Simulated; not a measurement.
Geometry relaxation, with input and output: Si₂H₇Cl (part 1 of 2)

Si₂H₇Cl, computed with RKS PBE0/def2-SVP.

The input holds or restrains some coordinates. It belongs to a series of runs on one base structure; here: pulled along the bonds that form and break, towards end B.

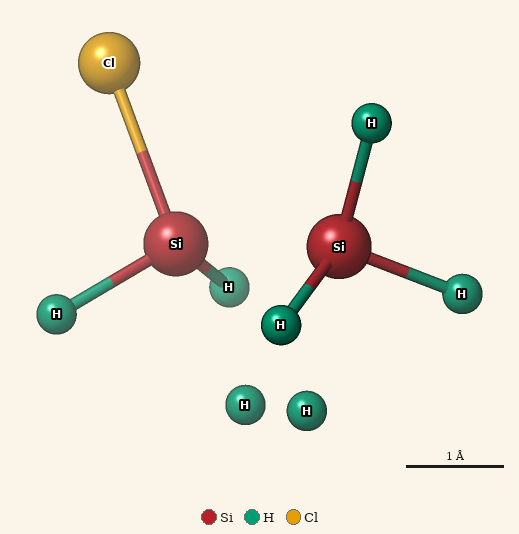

Figure 1. The structure as given in the input (ball-and-stick view, seen at a tilt). Bond lengths as drawn: Cl–Si 2.05 Å and H–Si 1.47 Å.

### The input
```yaml
crystal:
  periodic: [false, false, false]
  atoms:
    - { symbol: Si, position_ang: [-0.6144, 0.9453, -0.6294] }
    - { symbol: H, position_ang: [-1.2869, -0.6812, 0.0423] }
    - { symbol: H, position_ang: [-1.2166, 0.3761, -1.8411] }
    - { symbol: H, position_ang: [-1.6577, 1.4533, 0.2688] }
    - { symbol: Cl, position_ang: [0.2417, 2.6664, -1.3367] }
    - { symbol: H, position_ang: [-0.6995, -1.302, 0.5004] }
    - { symbol: Si, position_ang: [1.0586, -0.6269, 0.5658] }
    - { symbol: H, position_ang: [0.5971, -0.7556, 1.9524] }
    - { symbol: H, position_ang: [1.1129, -1.8758, -0.2019] }
    - { symbol: H, position_ang: [2.4649, -0.1996, 0.6794] }
basis:
  gaussian: { orbitals: def2-SVP }
hamiltonian:
  xc: pbe0
relax:
  f_tol: 0.15
  max_steps: 25
  restrain:
    - { distance: [0, 6], at: 2.22, k: 30.0 }
    - { distance: [5, 1], at: 0.62, k: 30.0 }
    - { distance: [0, 1], at: 2.72, k: 30.0 }
    - { distance: [5, 6], at: 2.72, k: 30.0 }
output:
  orbitals: {}
```

Launch command:
```bash
dft run input.yaml --threads 2 --pin off --max-ram 3072MiB --backend cpu --events-out ev --progress --plain --runs-dir out
```

### What the program printed
```
The last accepted step is kept in [file] (removed where the run ends without a failure and the disk answers)
Engine: dft, aarch64-unknown-linux-gnu
Functional definition: PBE0
  parameter a = 0.25
  parameter kappa = 0.804
  parameter beta = 0.06672455060314922
  exchange = (1 - a)*pbe_x(kappa = kappa, mu = beta*pi^2/3) + a*exact_x
  correlation = pbe_c(beta = beta)
904 factors; integrals over basis functions are off by at most 5.4e-4 eV
mean field evaluation 1: about -28369.8099 eV, gradient 1.0e1 eV
mean field evaluation 2: about -28370.0399 eV, gradient 6.5e0 eV
mean field evaluation 4: about -28370.1615 eV, gradient 3.8e-1 eV
mean field evaluation 8: about -28370.1621 eV, gradient 2.0e-2 eV
mean field -28370.16205461 eV, -1042.5842255204 hartree, gradient 2.6e-5 eV, S^2 0.000000; 0 other end points of the search recorded, 0 dependent functions left out
the calculation of the forces begins
reference -28370.16208086 eV, -1042.5842264852 hartree; 26, 26 occupied and 63, 63 virtual orbitals, 904 factors
relax step   1: F+E_penalty+E_count = -28370.16205461 eV  Δ(F+E_penalty+E_count) = +0.000e0 eV  max|allowed force component| = 3.483e0 eV/Å  E_restraint = 24.82910533 eV  max|allowed force component, restraints' pulls added| = 3.323e1 eV/Å  Δτ_max = 0.0000 Å  (23 SCF iters, accepted)
  distance Si 0 - Si 6 = 2.5883 Å
  distance H 5 - H 1 = 0.9697 Å
  distance Si 0 - H 1 = 1.8839 Å
  distance H 5 - Si 6 = 1.8844 Å
these checks for a lower state are left out or cut short: starts, cluster_reference, orbital_swaps, neighbouring_geometries, increment
904 factors; integrals over basis functions are off by at most 5.1e-4 eV
mean field evaluation 16: about -28371.1816 eV, gradient 3.3e-1 eV
mean field -28371.17893080 eV, -1042.6215950311 hartree, gradient 5.2e-6 eV, S^2 0.000000; 0 other end points of the search recorded, 0 dependent functions left out
the calculation of the forces begins
reference -28371.17895696 eV, -1042.6215959926 hartree; 26, 26 occupied and 63, 63 virtual orbitals, 904 factors
relax step   2: F+E_penalty+E_count = -28371.17893080 eV  Δ(F+E_penalty+E_count) = -1.017e0 eV  max|allowed force component| = 2.133e0 eV/Å  E_restraint = 10.56719658 eV  max|allowed force component, restraints' pulls added| = 1.741e1 eV/Å  Δτ_max = 0.1948 Å  (25 SCF iters, accepted)
  distance Si 0 - Si 6 = 2.5202 Å
  distance H 5 - H 1 = 0.7362 Å
  distance Si 0 - H 1 = 2.1731 Å
  distance H 5 - Si 6 = 2.1707 Å
these checks for a lower state are left out or cut short: starts, cluster_reference, orbital_swaps, neighbouring_geometries, increment
904 factors; integrals over basis functions are off by at most 5.7e-4 eV
mean field -28371.07558272 eV, -1042.6177970592 hartree, gradient 2.6e-5 eV, S^2 0.000000; 0 other end points of the search recorded, 0 dependent functions left out
the calculation of the forces begins
reference -28371.07560906 eV, -1042.6177980273 hartree; 26, 26 occupied and 63, 63 virtual orbitals, 904 factors
relax step   3: F+E_penalty+E_count = -28371.07558272 eV  Δ(F+E_penalty+E_count) = +1.033e-1 eV  max|allowed force component| = 3.127e0 eV/Å  E_restraint = 2.94918880 eV  max|allowed force component, restraints' pulls added| = 5.992e0 eV/Å  Δτ_max = 0.1948 Å  (23 SCF iters, accepted)
  distance Si 0 - Si 6 = 2.4099 Å
  distance H 5 - H 1 = 0.6649 Å
  distance Si 0 - H 1 = 2.4379 Å
  distance H 5 - Si 6 = 2.4390 Å
these checks for a lower state are left out or cut short: starts, cluster_reference, orbital_swaps, neighbouring_geometries, increment
904 factors; integrals over basis functions are off by at most 6.5e-4 eV
mean field evaluation 32: about -28371.4902 eV, gradient 3.0e-5 eV
mean field -28371.49019403 eV, -1042.6330337439 hartree, gradient 3.3e-5 eV, S^2 0.000000; 0 other end points of the search recorded, 0 dependent functions left out
the calculation of the forces begins
reference -28371.49022011 eV, -1042.6330347024 hartree; 26, 26 occupied and 63, 63 virtual orbitals, 904 factors
relax step   4: F+E_penalty+E_count = -28371.49019403 eV  Δ(F+E_penalty+E_count) = -4.146e-1 eV  max|allowed force component| = 2.634e0 eV/Å  E_restraint = 0.39522263 eV  max|allowed force component, restraints' pulls added| = 1.816e0 eV/Å  Δτ_max = 0.1948 Å  (22 SCF iters, accepted)
  distance Si 0 - Si 6 = 2.3092 Å
  distance H 5 - H 1 = 0.6935 Å
  distance Si 0 - H 1 = 2.6383 Å
  distance H 5 - Si 6 = 2.6405 Å
these checks for a lower state are left out or cut short: starts, cluster_reference, orbital_swaps, neighbouring_geometries, increment
904 factors; integrals over basis functions are off by at most 6.7e-4 eV
mean field -28371.92942975 eV, -1042.6491753587 hartree, gradient 1.5e-5 eV, S^2 0.000000; 0 other end points of the search recorded, 0 dependent functions left out
the calculation of the forces begins
reference -28371.92945568 eV, -1042.6491763118 hartree; 26, 26 occupied and 63, 63 virtual orbitals, 904 factors
relax step   5: F+E_penalty+E_count = -28371.92942975 eV  Δ(F+E_penalty+E_count) = -4.392e-1 eV  max|allowed force component| = 1.634e0 eV/Å  E_restraint = 0.13751331 eV  max|allowed force component, restraints' pulls added| = 2.718e-1 eV/Å  Δτ_max = 0.1955 Å  (23 SCF iters, accepted)
  distance Si 0 - Si 6 = 2.2661 Å
  distance H 5 - H 1 = 0.7038 Å
  distance Si 0 - H 1 = 2.7252 Å
  distance H 5 - Si 6 = 2.7212 Å
these checks for a lower state are left out or cut short: starts, cluster_reference, orbital_swaps, neighbouring_geometries, increment
904 factors; integrals over basis functions are off by at most 6.5e-4 eV
mean field -28371.95129360 eV, -1042.6499788405 hartree, gradient 1.7e-5 eV, S^2 0.000000; 0 other end points of the search recorded, 0 dependent functions left out
the calculation of the forces begins
reference -28371.95131947 eV, -1042.6499797910 hartree; 26, 26 occupied and 63, 63 virtual orbitals, 904 factors
relax step   6: F+E_penalty+E_count = -28371.95129360 eV  Δ(F+E_penalty+E_count) = -2.186e-2 eV  max|allowed force component| = 1.685e0 eV/Å  E_restraint = 0.13260942 eV  max|allowed force component, restraints' pulls added| = 2.682e-1 eV/Å  Δτ_max = 0.0685 Å  (21 SCF iters, accepted)
  distance Si 0 - Si 6 = 2.2644 Å
  distance H 5 - H 1 = 0.7028 Å
  distance Si 0 - H 1 = 2.7243 Å
  distance H 5 - Si 6 = 2.7223 Å
these checks for a lower state are left out or cut short: starts, cluster_reference, orbital_swaps, neighbouring_geometries, increment
904 factors; integrals over basis functions are off by at most 6.1e-4 eV
mean field -28371.96961899 eV, -1042.6506522861 hartree, gradient 2.2e-5 eV, S^2 0.000000; 0 other end points of the search recorded, 0 dependent functions left out
the calculation of the forces begins
reference -28371.96964481 eV, -1042.6506532351 hartree; 26, 26 occupied and 63, 63 virtual orbitals, 904 factors
relax step   7: F+E_penalty+E_count = -28371.96961899 eV  Δ(F+E_penalty+E_count) = -1.833e-2 eV  max|allowed force component| = 1.710e0 eV/Å  E_restraint = 0.12953705 eV  max|allowed force component, restraints' pulls added| = 1.966e-1 eV/Å  Δτ_max = 0.0796 Å  (20 SCF iters, accepted)
  distance Si 0 - Si 6 = 2.2622 Å
  distance H 5 - H 1 = 0.7026 Å
  distance Si 0 - H 1 = 2.7240 Å
  distance H 5 - Si 6 = 2.7226 Å
these checks for a lower state are left out or cut short: starts, cluster_reference, orbital_swaps, neighbouring_geometries, increment
904 factors; integrals over basis functions are off by at most 5.6e-4 eV
mean field -28371.98243461 eV, -1042.6511232516 hartree, gradient 2.8e-5 eV, S^2 0.000000; 0 other end points of the search recorded, 0 dependent functions left out
the calculation of the forces begins
reference -28371.98246055 eV, -1042.6511242048 hartree; 26, 26 occupied and 63, 63 virtual orbitals, 904 factors
relax step   8: F+E_penalty+E_count = -28371.98243461 eV  Δ(F+E_penalty+E_count) = -1.282e-2 eV  max|allowed force component| = 1.827e0 eV/Å  E_restraint = 0.12823160 eV  max|allowed force component, restraints' pulls added| = 2.840e-2 eV/Å  Δτ_max = 0.0908 Å  (20 SCF iters, accepted)
  distance Si 0 - Si 6 = 2.2600 Å
  distance H 5 - H 1 = 0.7032 Å
  distance Si 0 - H 1 = 2.7244 Å
  distance H 5 - Si 6 = 2.7241 Å
904 factors; integrals over basis functions are off by at most 5.6e-4 eV
mean field evaluation 64: about -28371.9824 eV, gradient 4.3e-2 eV
```

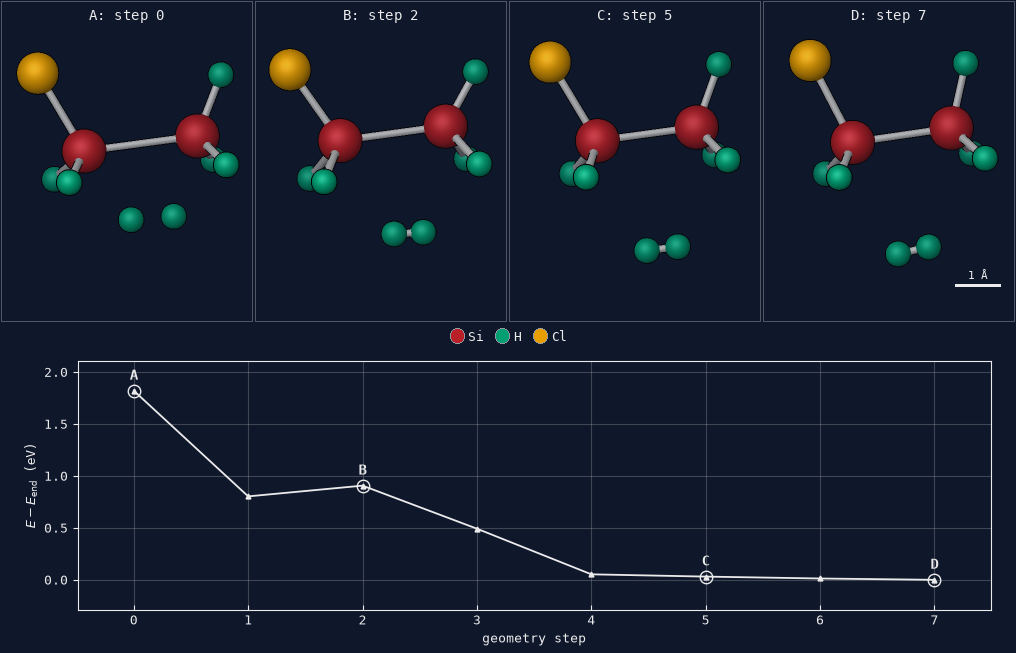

Figure 2. Frames of the restrained relaxation (ball-and-stick view, seen at a tilt) above the curves, on which the letters mark them (the first geometry is step 0 here and step 1 in the log).

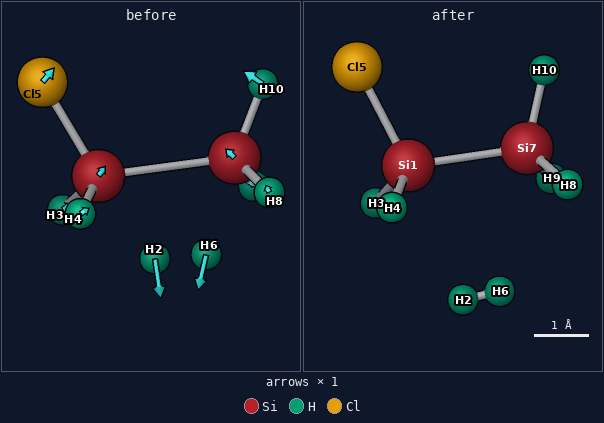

Figure 3. Before (left) and after (right) the restrained relaxation, at one scale (ball-and-stick view, seen at a tilt). The teal arrows give the displacements, at true length. H2 moves most after the best rigid fit: 0.78 Å. Largest moves by element: H 0.78 Å, Cl 0.37 Å, Si 0.26 Å. Distances before and after: Si1–Si7 2.588 → 2.260 Å, H2–H6 0.970 → 0.703 Å, Si1–Cl5 2.048 → 2.084 Å, Si7–H8 1.467 → 1.496 Å. New bonds form: H2–H6 (0.97 → 0.70 Å). Among the angles that change: Si1–Si7–H10 118.4° → 110.4°, H8–Si7–H9 115.6° → 108.2°, H3–Si1–Cl5 102.3° → 107.4°. Over 7 geometry steps the energy falls by 1.820 eV. The largest force component goes from 3.5 to 1.8 eV/Å. (Atoms are counted from 1 in the order of the input.)

```
mean field -28371.98243461 eV, -1042.6511232516 hartree, gradient 2.8e-5 eV, S^2 0.000000; 1 other end points of the search recorded, 0 dependent functions left out
the calculation of the forces begins
reference -28371.98246055 eV, -1042.6511242048 hartree; 26, 26 occupied and 63, 63 virtual orbitals, 904 factors
Total energy: -28371.98246055 eV, -1042.6511242048 hartree
Atom 0 at    -0.379798     0.956562    -0.575835 Å, force    -0.747267     0.817608    -0.590990 eV/Å
Atom 1 at    -1.839864    -1.219743     0.168512 Å, force    -1.827499     1.173449    -1.234565 eV/Å
Atom 2 at    -1.001567     0.296643    -1.763199 Å, force     0.004854     0.006791     0.020375 eV/Å
Atom 3 at    -1.470045     1.392035     0.348043 Å, force     0.011833    -0.010277    -0.015084 eV/Å
Atom 4 at     0.590405     2.671969    -1.252272 Å, force    -0.007046    -0.014597     0.006649 eV/Å
Atom 5 at    -1.347340    -1.574790     0.523185 Å, force     1.635210    -1.306299     1.260197 eV/Å
```

The PBE0/def2-SVP relaxation behind this (10 atoms in its input) took 12 s of wall time on 2 threads of Arm Neoverse V2, with a peak memory of 0.17 GiB. The host was shared, and the program was a development build.
